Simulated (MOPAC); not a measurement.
**Run report: CH3ClF2Ge, frequency calculation (part 1 of 2)**

System: CH3ClF2Ge, SMILES [CH3][Ge]([F])([F])[Cl].
Method: PM7-, closed shell (MOPAC 23.2.5).

The geometry was optimised with PM7-.

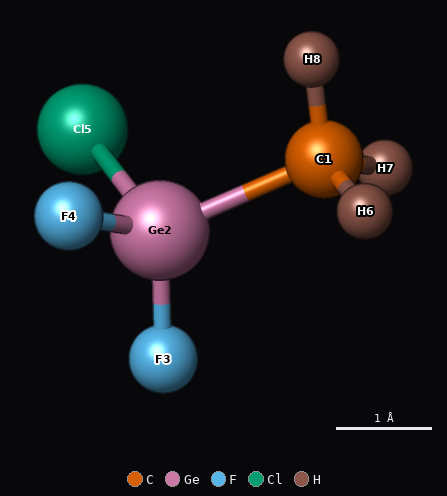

**Figure 1.** The input geometry (ball-and-stick view, seen at a tilt; atoms are numbered from 1 in the order of the input). Sticks mark near contacts. Bond lengths as drawn: Cl–Ge 2.15 Å, C–Ge 1.93 Å, C–H 1.09 Å and F–Ge 1.41 Å.

The input (job.mop):
```
FORCE THERMO PM7- AUX(PRECISION=6) THREADS=1
CH3ClF2Ge frequencies
[CH3][Ge]([F])([F])[Cl]
C     -0.872613 +1    -0.261977 +1     0.527460 +1
Ge     0.755420 +1     0.059497 +1    -0.458340 +1
F      1.910177 +1    -0.496624 +1     0.133998 +1
F      0.697309 +1    -0.326787 +1    -1.815116 +1
Cl     1.114331 +1     2.179083 +1    -0.497304 +1
H     -1.049132 +1    -1.337666 +1     0.572582 +1
H     -0.756172 +1     0.144337 +1     1.533462 +1
H     -1.695910 +1     0.234225 +1     0.011075 +1
```

Run on 1 thread of Arm Neoverse N1, 16 GiB of memory available, shared host.

Launched with:
```bash
mopac job.mop
```

What the program printed:
```
MOPAC v23.2.5
PM7- CALCULATION RESULTS

 *  PM7        - The PM7 Hamiltonian to be used
 *  FORCE      - FORCE CALCULATION SPECIFIED
 *  THREADS=1  - MULTI-THREADING NOT USED
 *  AUX        - OUTPUT AUXILIARY INFORMATION
 *  THERMO     - THERMODYNAMIC QUANTITIES TO BE CALCULATED
FORCE THERMO PM7- AUX(PRECISION=6) THREADS=1
 CH3ClF2Ge frequencies
 [CH3][Ge]([F])([F])[Cl]
   ATOM   CHEMICAL          X               Y               Z
  NUMBER   SYMBOL      (ANGSTROMS)     (ANGSTROMS)     (ANGSTROMS)

     1       C         -0.87261300  *  -0.26197700  *   0.52746000  *
     2      Ge          0.75542000  *   0.05949700  *  -0.45834000  *
     3       F          1.91017700  *  -0.49662400  *   0.13399800  *
     4       F          0.69730900  *  -0.32678700  *  -1.81511600  *
     5      Cl          1.11433100  *   2.17908300  *  -0.49730400  *
     6       H         -1.04913200  *  -1.33766600  *   0.57258200  *
     7       H         -0.75617200  *   0.14433700  *   1.53346200  *
     8       H         -1.69591000  *   0.23422500  *   0.01107500  *

          CARTESIAN COORDINATES

    NO.       ATOM           X           Y           Z

     1         C         -0.8726     -0.2620      0.5275
     2        Ge          0.7554      0.0595     -0.4583
     3         F          1.9102     -0.4966      0.1340
     4         F          0.6973     -0.3268     -1.8151
     5        Cl          1.1143      2.1791     -0.4973
     6         H         -1.0491     -1.3377      0.5726
     7         H         -0.7562      0.1443      1.5335
     8         H         -1.6959      0.2342      0.0111

           Empirical Formula: C H3 Ge F2 Cl  =     8 atoms

      MOLECULAR POINT GROUP   :   Cs

      RHF CALCULATION, NO. OF DOUBLY OCCUPIED LEVELS = 16

          HEAT OF FORMATION =    -172.522091 KCALS/MOLE

          CARTESIAN COORDINATE DERIVATIVES

   NUMBER  ATOM         X            Y            Z

     1       C     -0.012075     0.002695     0.008583
     2      Ge      0.004300    -0.018299     0.007128
     3       F      0.012474     0.008927     0.004219
     4       F      0.019981     0.004914    -0.019974
     5      Cl      0.014711     0.001303    -0.001602
     6       H     -0.023322    -0.003985     0.000843
     7       H      0.005966     0.003930    -0.016604
     8       H     -0.022035     0.000515     0.017407

 DIPOLE           X         Y         Z       TOTAL
 POINT-CHG.    -4.139     0.060     0.122     4.141
 HYBRID         0.666     0.226     0.452     0.835
 SUM           -3.473     0.286     0.573     3.532

          GRADIENT NORM =   0.06003

          MOLECULAR WEIGHT =  161.07

          ROTATIONAL CONSTANTS IN CM(-1)

          A =    0.13354965   B =    0.07962913   C =    0.07203385

           PRINCIPAL MOMENTS OF INERTIA IN UNITS OF 10**(-40)*GRAM-CM**2

          A =      209.6056   B =      351.5391   C =      388.6055

          ORIENTATION OF MOLECULE IN FORCE CALCULATION

    NO.       ATOM         X         Y         Z

     1          C      -2.0288    0.1403    0.2799
     2         Ge      -0.0986    0.1403    0.2799
     3          F       0.4802    1.4282    0.2799
     4          F       0.4810   -0.6295    1.3118
     5         Cl       0.5770   -0.7747   -1.5447
     6          H      -2.3799    0.6251    1.1920
     7          H      -2.3767    0.6883   -0.5972
     8          H      -2.3769   -0.8932    0.2439

    FIRST DERIVATIVES WILL BE USED IN THE CALCULATION OF SECOND DERIVATIVES

          ESTIMATED TIME TO COMPLETE CALCULATION =        0.38 SECONDS

    FOR POINT-GROUP Cs   THERE ARE   2 UNIQUE SYMMETRY FUNCTIONS.

 STEP:   1 TIME =     0.01 SECS, INTEGRAL =      0.01 TIME LEFT: 172799.98
 STEP:   2 TIME =     0.01 SECS, INTEGRAL =      0.02 TIME LEFT: 172799.98
 STEP:   3 TIME =     0.01 SECS, INTEGRAL =      0.02 TIME LEFT: 172799.97
 STEP:   4 TIME =     0.02 SECS, INTEGRAL =      0.04 TIME LEFT: 172799.95
 STEP:   5 TIME =     0.01 SECS, INTEGRAL =      0.05 TIME LEFT: 172799.95
 STEP:   6 TIME =     0.01 SECS, INTEGRAL =      0.05 TIME LEFT: 172799.94
 STEP:   7 TIME =     0.01 SECS, INTEGRAL =      0.06 TIME LEFT: 172799.93
 STEP:   8 TIME =     0.01 SECS, INTEGRAL =      0.07 TIME LEFT: 172799.92
 STEP:   9 TIME =     0.01 SECS, INTEGRAL =      0.08 TIME LEFT: 172799.91
 STEP:  10                       INTEGRAL =      0.08 TIME LEFT: 172799.91
 STEP:  11                       INTEGRAL =      0.08 TIME LEFT: 172799.91
 STEP:  12                       INTEGRAL =      0.08 TIME LEFT: 172799.91
 STEP:  13 TIME =     0.01 SECS, INTEGRAL =      0.09 TIME LEFT: 172799.91
 STEP:  14 TIME =     0.01 SECS, INTEGRAL =      0.09 TIME LEFT: 172799.90
 STEP:  15 TIME =     0.02 SECS, INTEGRAL =      0.11 TIME LEFT: 172799.88
 STEP:  16 TIME =     0.01 SECS, INTEGRAL =      0.12 TIME LEFT: 172799.88
 STEP:  17 TIME =     0.01 SECS, INTEGRAL =      0.12 TIME LEFT: 172799.87
 STEP:  18 TIME =     0.01 SECS, INTEGRAL =      0.13 TIME LEFT: 172799.86
 STEP:  19 TIME =     0.01 SECS, INTEGRAL =      0.14 TIME LEFT: 172799.85
 STEP:  20 TIME =     0.01 SECS, INTEGRAL =      0.15 TIME LEFT: 172799.84
 STEP:  21 TIME =     0.01 SECS, INTEGRAL =      0.16 TIME LEFT: 172799.84
 STEP:  22                       INTEGRAL =      0.16 TIME LEFT: 172799.84
 STEP:  23                       INTEGRAL =      0.16 TIME LEFT: 172799.84
 STEP:  24                       INTEGRAL =      0.16 TIME LEFT: 172799.84

(To convert to Hartree/Bohr^2, multiply by (10^(-21) x N x a0^2)/(4.184 x 627.51) =  0.0642)

           FORCE MATRIX IN MILLIDYNES/ANGSTROM

                  C  1      Ge  2       F  3       F  4      Cl  5       H  6
 ------------------------------------------------------------------------------
     C    1   9.409733
    Ge    2   1.361472   6.702133
     F    3   0.349682   2.860896   3.369715
     F    4   0.349407   2.861224   0.313135   3.369715
    Cl    5   0.244244   1.787541   0.307772   0.307996   2.429431
     H    6   3.520907   0.423578   0.030132   0.029977   0.049060   4.123608
     H    7   3.509840   0.439040   0.031894   0.042436   0.024559   0.458494
     H    8   3.509729   0.439454   0.041262   0.031415   0.024193   0.458539

                  H  7       H  8
 ------------------------------
     H    7   4.118868
     H    8   0.460180   4.118868

          HEAT OF FORMATION =    -172.522091 KCALS/MOLE

          ZERO POINT ENERGY      23.709 KCAL/MOL

         NOTE: SYSTEM IS NOT A GROUND STATE, THEREFORE ZERO POINT
         ENERGY IS NOT MEANINGFULL. ZERO POINT ENERGY PRINTED
         DOES NOT INCLUDE THE  1 IMAGINARY FREQUENCIES

           NORMAL COORDINATE ANALYSIS (Total motion = 1 Angstrom)

   Root No.       1         2         3         4         5         6         7         8

                 1 A"      1 A'      2 A"      3 A"      2 A'      3 A'      4 A'      5 A'

                -125.6     102.1     167.4     189.6     221.0     234.9     395.1     568.3

           1    0.0000   -0.0225   -0.0000    0.0000    0.0212    0.0752    0.0287    0.2166
           2    0.0030    0.0679   -0.0729    0.1154    0.0253    0.0140   -0.0245    0.0004
           3   -0.0015    0.1355    0.0366   -0.0578    0.0505    0.0280   -0.0487    0.0010
           4    0.0000   -0.0203   -0.0000   -0.0000    0.0341    0.1022    0.0686   -0.0555
           5   -0.0028   -0.0108   -0.0353   -0.0446   -0.0323    0.0091   -0.0918   -0.0077
           6    0.0014   -0.0216    0.0177    0.0224   -0.0645    0.0183   -0.1831   -0.0154
           7   -0.0006   -0.0176    0.1234   -0.0795   -0.0571   -0.1978    0.0089    0.0244
           8   -0.0020   -0.0082   -0.0901   -0.0049    0.0138    0.1276   -0.0294    0.0764
           9    0.0062   -0.0301   -0.1756   -0.0424    0.1887   -0.1056   -0.0211   -0.0017
          10    0.0006   -0.0175   -0.1234    0.0795   -0.0571   -0.1979    0.0090    0.0243
          11   -0.0062   -0.0191    0.0869    0.0310    0.1430   -0.1609    0.0007   -0.0470
          12   -0.0021   -0.0246    0.1772    0.0293    0.1239    0.0390   -0.0362    0.0602
          13   -0.0000    0.0701    0.0000   -0.0000   -0.0176   -0.0297   -0.1625   -0.0018
          14    0.0087    0.0061    0.1059    0.0245   -0.0303   -0.0070    0.2126   -0.0002
          15   -0.0044    0.0121   -0.0531   -0.0123   -0.0604   -0.0140    0.4238   -0.0004
          16    0.0001    0.1055   -0.0000    0.0001    0.1419    0.0939    0.1051    0.1949
          17    0.2903    0.0886   -0.0918    0.1366    0.0451    0.0160   -0.0142    0.0042
          18   -0.1456    0.1769    0.0461   -0.0684    0.0901    0.0321   -0.0283    0.0086
          19    0.0200   -0.0923   -0.0303    0.1220   -0.0383    0.0736   -0.0035    0.1839
          20   -0.2639    0.0935   -0.0790    0.1839    0.0470    0.0158   -0.0066    0.0022
          21   -0.1851    0.1816    0.0456   -0.0653    0.0922    0.0328   -0.0168   -0.0033
          22   -0.0200   -0.0923    0.0303   -0.1219   -0.0383    0.0736   -0.0035    0.1839
          23   -0.0095    0.0895   -0.0838    0.1625    0.0458    0.0168   -0.0096   -0.0041
          24    0.3222    0.1836    0.0361   -0.1083    0.0929    0.0323   -0.0153   -0.0001

   Root No.       9        10        11        12        13        14        15        16

                 6 A'      4 A"      7 A'      5 A"      8 A'      6 A"      9 A'      7 A"

                 597.8     612.1     799.1     801.1    1261.3    1269.7    1281.7    2665.5

           1   -0.1699    0.0000    0.0043   -0.0000   -0.0437   -0.0000   -0.0520   -0.0000
           2   -0.0055   -0.0273   -0.0315   -0.0617    0.0149   -0.0441   -0.0144   -0.0513
           3   -0.0109    0.0137   -0.0616    0.0316    0.0299    0.0221   -0.0289    0.0257
           4   -0.0010   -0.0000   -0.0000    0.0000   -0.0008   -0.0000   -0.0011   -0.0000
           5   -0.0116   -0.1006    0.0037    0.0099   -0.0001    0.0003    0.0001   -0.0002
           6   -0.0231    0.0504    0.0073   -0.0050   -0.0002   -0.0001    0.0001    0.0001
           7    0.0668    0.1180    0.0014    0.0013    0.0000    0.0002    0.0002    0.0000
           8    0.1488    0.2522   -0.0014   -0.0062    0.0003   -0.0003   -0.0000   -0.0001
           9   -0.0045    0.0025   -0.0021    0.0009   -0.0001    0.0001   -0.0001    0.0001
          10    0.0668   -0.1178    0.0017   -0.0012    0.0001   -0.0002    0.0001   -0.0001
          11   -0.0925    0.1488   -0.0007   -0.0044   -0.0001   -0.0003    0.0000   -0.0001
          12    0.1166   -0.2037   -0.0023    0.0044    0.0002    0.0002   -0.0001    0.0000
          13    0.0012   -0.0000   -0.0027   -0.0001    0.0005    0.0000   -0.0000    0.0000
          14   -0.0045   -0.0019    0.0005   -0.0011    0.0001    0.0002   -0.0001    0.0000
          15   -0.0090    0.0009    0.0008    0.0005    0.0003   -0.0001   -0.0001    0.0000
          16   -0.1316    0.0000    0.4224   -0.0023    0.2984    0.0001    0.1421   -0.0001
          17   -0.0022    0.0165    0.0436    0.0610    0.0570    0.4054    0.0193   -0.0247
          18   -0.0041   -0.0082    0.0871   -0.0310    0.1138   -0.2034    0.0383    0.0124
          19   -0.1678    0.1357   -0.2170    0.4049    0.1309   -0.1052    0.2754   -0.1569
          20    0.0021    0.0325    0.0421    0.0983   -0.2073    0.1509    0.2777    0.2239
          21    0.0023   -0.0090    0.0895   -0.0510   -0.1887    0.1661    0.0507   -0.3665
          22   -0.1677   -0.1357   -0.2208   -0.4024    0.1310    0.1052    0.2753    0.1571
          23    0.0004    0.0267    0.0471    0.0996   -0.0275   -0.0430   -0.1256    0.4276
          24    0.0031   -0.0206    0.0870   -0.0491   -0.2789   -0.2203    0.2530    0.0397

   Root No.      17        18

                10 A'     11 A'

                2665.5    2752.5

           1   -0.0000   -0.0210
           2   -0.0229    0.0002
           3   -0.0459    0.0003
           4   -0.0000   -0.0008
           5   -0.0001   -0.0000
           6   -0.0002    0.0000
           7    0.0001    0.0002
           8   -0.0001    0.0002
           9   -0.0000    0.0002
          10   -0.0000    0.0001
          11   -0.0001   -0.0003
          12   -0.0001    0.0001
          13    0.0000    0.0001
          14   -0.0000    0.0001
          15   -0.0000   -0.0002
          16   -0.1635    0.1014
          17    0.1971   -0.1406
          18    0.3928   -0.2801
          19    0.0816    0.0981
          20   -0.1407   -0.1693
          21    0.1761    0.2581
          22    0.0816    0.0982
          23    0.2252    0.3081
          24   -0.0076    0.0184

           MASS-WEIGHTED COORDINATE ANALYSIS (NORMAL COORDINATES)

   Root No.       1         2         3         4         5         6         7         8

                 1 A"      1 A'      2 A"      3 A"      2 A'      3 A'      4 A'      5 A'

                -125.6     102.1     167.4     189.6     221.0     234.9     395.1     568.3

           1    0.0000   -0.0910   -0.0000    0.0002    0.0494    0.1401    0.0283    0.6969
           2    0.0184    0.2743   -0.1516    0.4347    0.0588    0.0261   -0.0241    0.0013
           3   -0.0092    0.5476    0.0761   -0.2178    0.1175    0.0522   -0.0479    0.0032
           4    0.0000   -0.2013   -0.0000   -0.0000    0.1950    0.4682    0.1659   -0.4394
           5   -0.0427   -0.1075   -0.1802   -0.4129   -0.1850    0.0418   -0.2222   -0.0609
           6    0.0214   -0.2142    0.0904    0.2071   -0.3688    0.0838   -0.4429   -0.1217
           7   -0.0045   -0.0893    0.3228   -0.3762   -0.1672   -0.4634    0.0110    0.0987
           8   -0.0157   -0.0418   -0.2357   -0.0233    0.0403    0.2989   -0.0364    0.3091
           9    0.0475   -0.1528   -0.4592   -0.2007    0.5522   -0.2475   -0.0261   -0.0068
          10    0.0046   -0.0888   -0.3227    0.3765   -0.1670   -0.4635    0.0111    0.0985
          11   -0.0474   -0.0972    0.2272    0.1467    0.4187   -0.3769    0.0009   -0.1903
          12   -0.0158   -0.1250    0.4634    0.1388    0.3625    0.0914   -0.0448    0.2437
          13   -0.0000    0.4870    0.0000   -0.0003   -0.0705   -0.0950   -0.2748   -0.0097
          14    0.0916    0.0423    0.3781    0.1587   -0.1212   -0.0224    0.3594   -0.0010
          15   -0.0459    0.0841   -0.1897   -0.0797   -0.2416   -0.0449    0.7165   -0.0020
          16    0.0002    0.1236   -0.0000    0.0001    0.0956    0.0507    0.0300    0.1817
          17    0.5133    0.1037   -0.0553    0.1490    0.0304    0.0087   -0.0041    0.0040
          18   -0.2574    0.2071    0.0278   -0.0746    0.0607    0.0173   -0.0081    0.0080
          19    0.0353   -0.1081   -0.0183    0.1331   -0.0258    0.0397   -0.0010    0.1715
          20   -0.4666    0.1095   -0.0476    0.2006    0.0317    0.0085   -0.0019    0.0021
          21   -0.3272    0.2126    0.0274   -0.0713    0.0622    0.0177   -0.0048   -0.0031
          22   -0.0354   -0.1080    0.0182   -0.1329   -0.0258    0.0397   -0.0010    0.1715
          23   -0.0168    0.1048   -0.0504    0.1772    0.0308    0.0090   -0.0027   -0.0038
          24    0.5697    0.2149    0.0218   -0.1181    0.0626    0.0174   -0.0044   -0.0001

   Root No.       9        10        11        12        13        14        15        16

                 6 A'      4 A"      7 A'      5 A"      8 A'      6 A"      9 A'      7 A"

                 597.8     612.1     799.1     801.1    1261.3    1269.7    1281.7    2665.5

           1   -0.4829    0.0000    0.0244   -0.0001   -0.2613   -0.0001   -0.2919   -0.0001
           2   -0.0157   -0.0479   -0.1799   -0.3277    0.0893   -0.2544   -0.0809   -0.2618
           3   -0.0309    0.0240   -0.3514    0.1676    0.1789    0.1273   -0.1621    0.1309
           4   -0.0067   -0.0001   -0.0001    0.0003   -0.0122   -0.0001   -0.0152   -0.0001
           5   -0.0811   -0.4330    0.0520    0.1296   -0.0013    0.0035    0.0010   -0.0022
           6   -0.1617    0.2172    0.1021   -0.0655   -0.0029   -0.0018    0.0016    0.0011
           7    0.2388    0.2599    0.0102    0.0086    0.0004    0.0013    0.0012    0.0001
           8    0.5319    0.5555   -0.0100   -0.0414    0.0021   -0.0024   -0.0003   -0.0004
           9   -0.0160    0.0056   -0.0149    0.0058   -0.0007    0.0010   -0.0008    0.0004
          10    0.2390   -0.2596    0.0121   -0.0078    0.0010   -0.0015    0.0009   -0.0004
          11   -0.3308    0.3279   -0.0052   -0.0295   -0.0010   -0.0022    0.0000   -0.0005
          12    0.4167   -0.4486   -0.0168    0.0294    0.0014    0.0014   -0.0004    0.0003
          13    0.0058   -0.0001   -0.0261   -0.0010    0.0047    0.0003   -0.0000    0.0004
          14   -0.0221   -0.0056    0.0044   -0.0099    0.0010    0.0016   -0.0011    0.0000
          15   -0.0442    0.0028    0.0082    0.0045    0.0029   -0.0007   -0.0009    0.0002
          16   -0.1084    0.0000    0.6982   -0.0035    0.5173    0.0001    0.2311   -0.0001
          17   -0.0018    0.0083    0.0721    0.0938    0.0988    0.6780    0.0314   -0.0364
          18   -0.0034   -0.0042    0.1440   -0.0477    0.1974   -0.3401    0.0624    0.0183
          19   -0.1382    0.0688   -0.3588    0.6226    0.2269   -0.1760    0.4481   -0.2317
          20    0.0017    0.0165    0.0696    0.1512   -0.3594    0.2524    0.4518    0.3307
          21    0.0019   -0.0045    0.1479   -0.0785   -0.3272    0.2778    0.0824   -0.5415
          22   -0.1381   -0.0688   -0.3649   -0.6187    0.2271    0.1760    0.4479    0.2321
          23    0.0004    0.0135    0.0779    0.1531   -0.0476   -0.0718   -0.2043    0.6317
          24    0.0026   -0.0105    0.1438   -0.0755   -0.4835   -0.3685    0.4115    0.0587

   Root No.      17        18

                10 A'     11 A'

                2665.5    2752.5

           1   -0.0002   -0.1277
           2   -0.1307    0.0012
           3   -0.2619    0.0020
           4   -0.0001   -0.0114
           5   -0.0011   -0.0005
           6   -0.0023    0.0001
           7    0.0005    0.0014
           8   -0.0004    0.0015
           9   -0.0003    0.0013
          10   -0.0003    0.0009
          11   -0.0005   -0.0025
          12   -0.0004    0.0009
          13    0.0001    0.0007
          14   -0.0002    0.0013
          15   -0.0001   -0.0019
          16   -0.2701    0.1782
          17    0.3258   -0.2472
          18    0.6491   -0.4924
          19    0.1349    0.1725
          20   -0.2325   -0.2976
          21    0.2910    0.4536
          22    0.1349    0.1727
          23    0.3722    0.5416
          24   -0.0125    0.0324

          DESCRIPTION OF VIBRATIONS

 VIBRATION          1    1A"         ATOM PAIR     ENERGY CONTRIBUTION    RADIAL
 FREQUENCY          -125.63         C 1 -- H 6         +34.1% (-99.9%)      0.0%
 TRANSITION DIPOLE   0.0036         C 1 -- H 8         +32.9% (-99.9%)      0.2%
 TRAVEL (Ang.)       0.0000         C 1 -- H 7         +32.9% (-99.9%)      0.0%
 REDUCED MASS        0.3284
 EFFECTIVE MASS      0.3292
 FORCE CONSTANT     -0.0031

 VIBRATION          2    1A'         ATOM PAIR     ENERGY CONTRIBUTION    RADIAL
 FREQUENCY           102.09         C 1 -- Ge2         +30.0% (562.0%)      1.6%
 TRANSITION DIPOLE   0.1620         C 1 -- H 8         +24.8% (511.0%)     22.4%
 TRAVEL (Ang.)       0.3764         C 1 -- H 7         +24.8% (510.9%)     26.4%
 REDUCED MASS        4.6628         C 1 -- H 6         +18.5% (441.4%)     96.6%
 EFFECTIVE MASS    239.3961
 FORCE CONSTANT      0.0286
```

Cost: the MOPAC run behind this (8 atoms in its input) took 0.22 s on one thread of Arm Neoverse N1. The machine was shared with other jobs.
